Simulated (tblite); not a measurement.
Run report: C3H9BF2Si, geometry relaxation (part 4 of 4)

Continued. System: C3H9BF2Si. Method: GFN2-xTB geometry optimisation, gas phase (tblite 0.8.0). It belongs to a series of runs on one base structure; here: constitutional isomer.

Geometry of the input (Å):
```
C  2.1074  -0.0835  0.3699
C  0.7032  -0.6991  0.2258
C  -0.3014  0.2587  -0.3943
Si -1.9053  -0.6357  -0.8065
B  -0.6601  1.4903  0.5705
F  -1.2048  1.2570  1.8805
F  -0.3845  2.8464  0.1283
H  2.0826  0.7870  1.0734
H  2.8107  -0.8400  0.7737
H  2.4643  0.2569  -0.6160
H  0.3534  -1.0416  1.2346
H  0.8022  -1.6092  -0.4057
H  0.0905  0.6586  -1.3433
H  -2.4826  -1.1883  0.4354
H  -2.8602  0.2955  -1.4209
H  -1.6229  -1.7439  -1.7168
```

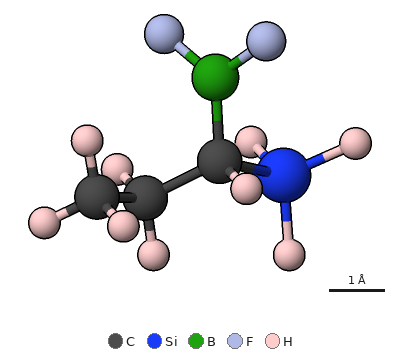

**Figure 1.** The geometry at step 50 of the log (ball-and-stick view, seen at a tilt).

**Trajectory as extended XYZ, continued**
```
16
Properties=species:S:1:pos:R:3:forces:R:3 step=45 energy=-640.63205
C     2.0970   -0.1173    0.4124    0.0090   0.0010   0.0020
C     0.7120   -0.7291    0.2264    0.0170   0.0040   0.0020
C    -0.2751    0.2808   -0.3754    0.0120  -0.0050  -0.0010
Si   -1.9336   -0.5939   -0.8165    0.0050  -0.0020   0.0080
B    -0.6086    1.4837    0.5517   -0.0060  -0.0070   0.0010
F    -0.5977    1.4194    1.8738   -0.0080   0.0030   0.0030
F    -1.0289    2.6531    0.0913   -0.0050   0.0010  -0.0070
H     2.0428    0.7476    1.0704   -0.0040  -0.0020   0.0000
H     2.7812   -0.8405    0.8506   -0.0080  -0.0130  -0.0010
H     2.5060    0.2050   -0.5434   -0.0120   0.0040  -0.0040
H     0.3366   -1.0652    1.1950    0.0030  -0.0020  -0.0110
H     0.7915   -1.6037   -0.4245   -0.0010   0.0040   0.0120
H     0.1287    0.6454   -1.3246   -0.0010   0.0060  -0.0060
H    -2.5318   -1.1547    0.3953   -0.0060   0.0030   0.0080
H    -2.8485    0.3524   -1.4529    0.0070   0.0000   0.0010
H    -1.5791   -1.6742   -1.7411   -0.0020   0.0070  -0.0060
16
Properties=species:S:1:pos:R:3:forces:R:3 step=46 energy=-640.63211
C     2.0981   -0.1174    0.4126    0.0040   0.0000   0.0000
C     0.7126   -0.7287    0.2264    0.0160   0.0000   0.0030
C    -0.2747    0.2807   -0.3755    0.0140  -0.0030   0.0000
Si   -1.9336   -0.5933   -0.8163   -0.0030  -0.0080   0.0050
B    -0.6094    1.4834    0.5515   -0.0040   0.0000   0.0030
F    -0.5980    1.4196    1.8737   -0.0090   0.0040  -0.0050
F    -1.0310    2.6522    0.0903   -0.0030  -0.0050  -0.0020
H     2.0438    0.7474    1.0711   -0.0010  -0.0070  -0.0030
H     2.7815   -0.8419    0.8503   -0.0100  -0.0030  -0.0040
H     2.5068    0.2053   -0.5433   -0.0120   0.0020   0.0020
H     0.3369   -1.0651    1.1947    0.0040   0.0000  -0.0060
H     0.7922   -1.6035   -0.4240    0.0000   0.0020   0.0070
H     0.1286    0.6450   -1.3249    0.0000   0.0080  -0.0060
H    -2.5332   -1.1542    0.3950   -0.0030   0.0050   0.0060
H    -2.8490    0.3533   -1.4520    0.0120  -0.0030   0.0020
H    -1.5791   -1.6739   -1.7409   -0.0040   0.0110  -0.0030
16
Properties=species:S:1:pos:R:3:forces:R:3 step=48 energy=-640.63220
C     2.0997   -0.1174    0.4129   -0.0070  -0.0030  -0.0030
C     0.7143   -0.7279    0.2265   -0.0010  -0.0050   0.0000
C    -0.2737    0.2805   -0.3756    0.0050   0.0030   0.0010
Si   -1.9334   -0.5932   -0.8155   -0.0050  -0.0070   0.0040
B    -0.6105    1.4828    0.5512    0.0000   0.0030  -0.0020
F    -0.6012    1.4199    1.8734   -0.0080  -0.0010  -0.0050
F    -1.0326    2.6511    0.0890   -0.0050  -0.0030  -0.0030
H     2.0453    0.7470    1.0719    0.0060  -0.0120   0.0010
H     2.7815   -0.8444    0.8490   -0.0030   0.0100  -0.0020
H     2.5073    0.2062   -0.5432   -0.0050   0.0000   0.0040
H     0.3376   -1.0648    1.1940    0.0050   0.0020   0.0070
H     0.7936   -1.6032   -0.4227    0.0030  -0.0050  -0.0060
H     0.1284    0.6449   -1.3258    0.0010   0.0060   0.0010
H    -2.5353   -1.1535    0.3953    0.0030   0.0050   0.0040
H    -2.8486    0.3542   -1.4507    0.0140  -0.0040   0.0020
H    -1.5801   -1.6733   -1.7412   -0.0040   0.0110   0.0000
16
Properties=species:S:1:pos:R:3:forces:R:3 step=49 energy=-640.63223
C     2.1001   -0.1174    0.4130   -0.0080  -0.0030  -0.0040
C     0.7149   -0.7277    0.2266   -0.0090  -0.0060  -0.0020
C    -0.2731    0.2805   -0.3757   -0.0030   0.0030   0.0010
Si   -1.9335   -0.5935   -0.8150    0.0010  -0.0010   0.0050
B    -0.6108    1.4826    0.5510    0.0010   0.0000  -0.0050
F    -0.6031    1.4199    1.8732   -0.0060  -0.0030  -0.0010
F    -1.0326    2.6508    0.0887   -0.0060   0.0010  -0.0060
H     2.0460    0.7467    1.0721    0.0060  -0.0100   0.0050
H     2.7814   -0.8451    0.8484    0.0020   0.0100   0.0000
H     2.5072    0.2065   -0.5430   -0.0010   0.0010  -0.0010
H     0.3381   -1.0646    1.1939    0.0040   0.0030   0.0090
H     0.7941   -1.6032   -0.4224    0.0040  -0.0060  -0.0090
H     0.1283    0.6452   -1.3261    0.0010   0.0040   0.0040
H    -2.5358   -1.1532    0.3956    0.0040   0.0040   0.0040
H    -2.8480    0.3543   -1.4503    0.0110  -0.0020   0.0010
H    -1.5807   -1.6729   -1.7414   -0.0020   0.0070  -0.0010
16
Properties=species:S:1:pos:R:3:forces:R:3 step=50 energy=-640.63226
C     2.1004   -0.1175    0.4129   -0.0060  -0.0030  -0.0040
C     0.7153   -0.7277    0.2266   -0.0130  -0.0050  -0.0040
C    -0.2726    0.2805   -0.3758   -0.0090   0.0010   0.0000
Si   -1.9335   -0.5937   -0.8144    0.0070   0.0050   0.0060
B    -0.6112    1.4825    0.5508    0.0020  -0.0030  -0.0070
F    -0.6055    1.4198    1.8729   -0.0050  -0.0050   0.0040
F    -1.0325    2.6506    0.0882   -0.0070   0.0050  -0.0090
H     2.0468    0.7462    1.0725    0.0050  -0.0060   0.0080
H     2.7814   -0.8456    0.8477    0.0070   0.0070   0.0020
H     2.5071    0.2069   -0.5429    0.0010   0.0020  -0.0050
H     0.3387   -1.0643    1.1941    0.0020   0.0020   0.0080
H     0.7947   -1.6034   -0.4222    0.0020  -0.0050  -0.0080
H     0.1283    0.6455   -1.3264    0.0020   0.0000   0.0070
H    -2.5364   -1.1528    0.3961    0.0040   0.0030   0.0060
H    -2.8473    0.3544   -1.4498    0.0070   0.0010  -0.0010
H    -1.5813   -1.6724   -1.7415    0.0000   0.0020  -0.0020
16
Properties=species:S:1:pos:R:3:forces:R:3 step=51 energy=-640.63230
C     2.1006   -0.1177    0.4127   -0.0020  -0.0020  -0.0030
C     0.7156   -0.7279    0.2265   -0.0120  -0.0030  -0.0030
C    -0.2722    0.2805   -0.3759   -0.0120  -0.0020   0.0010
Si   -1.9334   -0.5938   -0.8137    0.0100   0.0090   0.0050
B    -0.6116    1.4824    0.5504    0.0010  -0.0040  -0.0060
F    -0.6083    1.4194    1.8724   -0.0030  -0.0060   0.0060
F    -1.0327    2.6504    0.0873   -0.0070   0.0070  -0.0100
H     2.0479    0.7453    1.0731    0.0000  -0.0020   0.0080
H     2.7816   -0.8459    0.8470    0.0110   0.0020   0.0010
H     2.5070    0.2074   -0.5429    0.0030   0.0020  -0.0080
H     0.3395   -1.0640    1.1945    0.0000   0.0000   0.0040
H     0.7954   -1.6036   -0.4222   -0.0010  -0.0030  -0.0060
H     0.1284    0.6458   -1.3267    0.0020  -0.0030   0.0090
H    -2.5371   -1.1523    0.3966    0.0050   0.0010   0.0070
H    -2.8465    0.3546   -1.4490    0.0030   0.0050  -0.0030
H    -1.5817   -1.6716   -1.7415    0.0010  -0.0020  -0.0030
16
Properties=species:S:1:pos:R:3:forces:R:3 step=52 energy=-640.63233
C     2.1008   -0.1180    0.4125    0.0020   0.0000   0.0000
C     0.7158   -0.7281    0.2264   -0.0050  -0.0010  -0.0010
C    -0.2719    0.2805   -0.3760   -0.0090  -0.0040   0.0020
Si   -1.9332   -0.5937   -0.8129    0.0070   0.0080   0.0020
B    -0.6122    1.4823    0.5499    0.0000  -0.0030  -0.0030
F    -0.6109    1.4189    1.8720   -0.0030  -0.0040   0.0040
F    -1.0332    2.6501    0.0862   -0.0060   0.0050  -0.0080
H     2.0491    0.7443    1.0739   -0.0040   0.0010   0.0060
H     2.7820   -0.8461    0.8464    0.0110  -0.0020  -0.0020
H     2.5070    0.2079   -0.5430    0.0020   0.0010  -0.0060
H     0.3402   -1.0637    1.1949   -0.0020  -0.0010  -0.0010
H     0.7960   -1.6039   -0.4223   -0.0050   0.0010  -0.0020
H     0.1284    0.6459   -1.3267    0.0030  -0.0050   0.0080
H    -2.5378   -1.1516    0.3971    0.0070   0.0000   0.0070
H    -2.8458    0.3549   -1.4483    0.0000   0.0080  -0.0040
H    -1.5819   -1.6708   -1.7416    0.0010  -0.0050  -0.0030
16
Properties=species:S:1:pos:R:3:forces:R:3 step=53 energy=-640.63235
C     2.1010   -0.1181    0.4123    0.0040   0.0000   0.0020
C     0.7158   -0.7282    0.2264    0.0020   0.0000   0.0020
C    -0.2720    0.2804   -0.3759   -0.0030  -0.0040   0.0030
Si   -1.9330   -0.5934   -0.8125    0.0010   0.0030  -0.0010
B    -0.6127    1.4822    0.5496   -0.0020   0.0000   0.0000
F    -0.6123    1.4185    1.8717   -0.0030  -0.0010   0.0000
F    -1.0338    2.6499    0.0853   -0.0040   0.0010  -0.0040
H     2.0498    0.7436    1.0746   -0.0060   0.0020   0.0020
H     2.7825   -0.8463    0.8461    0.0090  -0.0030  -0.0050
H     2.5070    0.2082   -0.5433    0.0010   0.0000  -0.0010
H     0.3405   -1.0636    1.1951   -0.0030  -0.0030  -0.0030
H     0.7964   -1.6041   -0.4224   -0.0080   0.0030   0.0010
H     0.1285    0.6458   -1.3265    0.0030  -0.0040   0.0060
H    -2.5381   -1.1511    0.3975    0.0080   0.0000   0.0060
H    -2.8454    0.3554   -1.4479    0.0000   0.0080  -0.0040
H    -1.5820   -1.6704   -1.7416    0.0010  -0.0040  -0.0010
16
Properties=species:S:1:pos:R:3:forces:R:3 step=54 energy=-640.63237
C     2.1012   -0.1182    0.4122    0.0040   0.0000   0.0020
C     0.7158   -0.7282    0.2264    0.0060   0.0010   0.0030
C    -0.2720    0.2802   -0.3758    0.0030  -0.0020   0.0030
Si   -1.9328   -0.5932   -0.8122   -0.0050  -0.0010  -0.0040
B    -0.6130    1.4822    0.5494   -0.0020   0.0020   0.0020
F    -0.6132    1.4183    1.8716   -0.0040   0.0020  -0.0020
F    -1.0343    2.6498    0.0847   -0.0020  -0.0020  -0.0010
H     2.0501    0.7432    1.0751   -0.0060   0.0010  -0.0010
H     2.7830   -0.8464    0.8458    0.0060  -0.0020  -0.0080
H     2.5071    0.2084   -0.5434   -0.0010   0.0000   0.0030
H     0.3407   -1.0636    1.1951   -0.0020  -0.0030  -0.0030
H     0.7965   -1.6041   -0.4225   -0.0080   0.0030   0.0010
H     0.1286    0.6457   -1.3263    0.0030  -0.0030   0.0030
H    -2.5380   -1.1508    0.3979    0.0090   0.0010   0.0040
H    -2.8451    0.3558   -1.4477    0.0000   0.0070  -0.0040
H    -1.5820   -1.6702   -1.7416    0.0000  -0.0020   0.0010
```

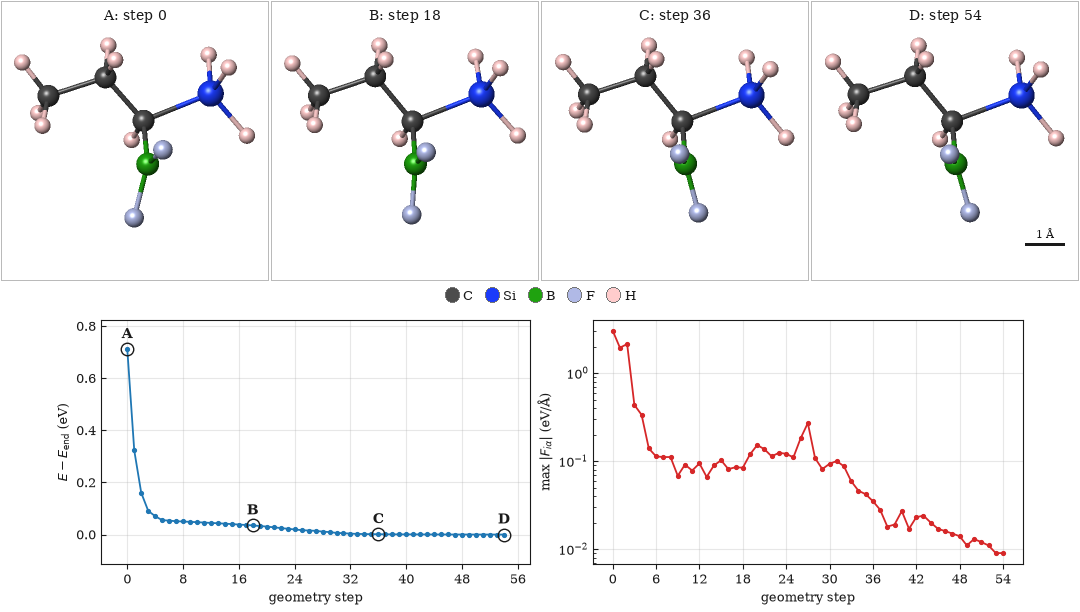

**Figure 2.** Frames of the relaxation (ball-and-stick view, seen at a tilt) above the curves, on which the letters mark them (steps are counted from 0).

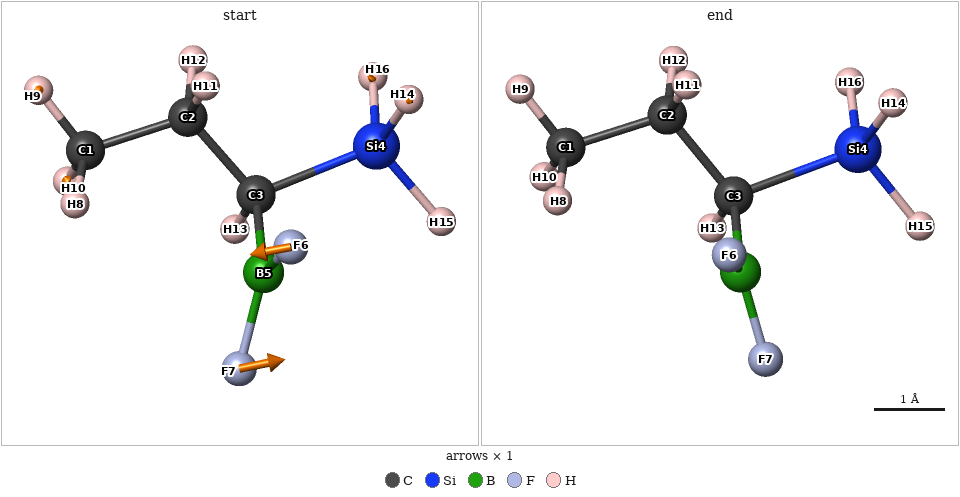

**Figure 3.** Before (left) and after (right) the relaxation, at one scale (ball-and-stick view, seen at a tilt). The orange arrows give the displacements, at true length. The atom that moves furthest after the best rigid fit is F7 (0.68 Å). Largest moves by element: F 0.68 Å, H 0.10 Å, C 0.06 Å, Si 0.05 Å, B 0.05 Å. Distances before and after: B5–F7 1.453 → 1.325 Å, B5–F6 1.438 → 1.324 Å, C3–B5 1.605 → 1.555 Å, C3–Si4 1.882 → 1.927 Å. Among the angles that change: F6–B5–F7 120.0° → 113.1°, C3–Si4–H16 109.4° → 105.7°, C3–B5–F7 119.4° → 122.8°. Over 54 geometry steps the energy falls by 0.711 eV. The largest force component goes from 3 to 0.009 eV/Å. (Atoms are counted from 1 in the order of the input.)

**Results in brief**

- outcome: converged
- total energy: −640.6324 eV
- peak memory: 0.18 GiB

Timing: the GFN2-xTB geometry optimisation behind this (16 atoms in its input) needed 0.31 s (wall time) on one thread of Arm Neoverse V2. The host was shared, so the time is rough.
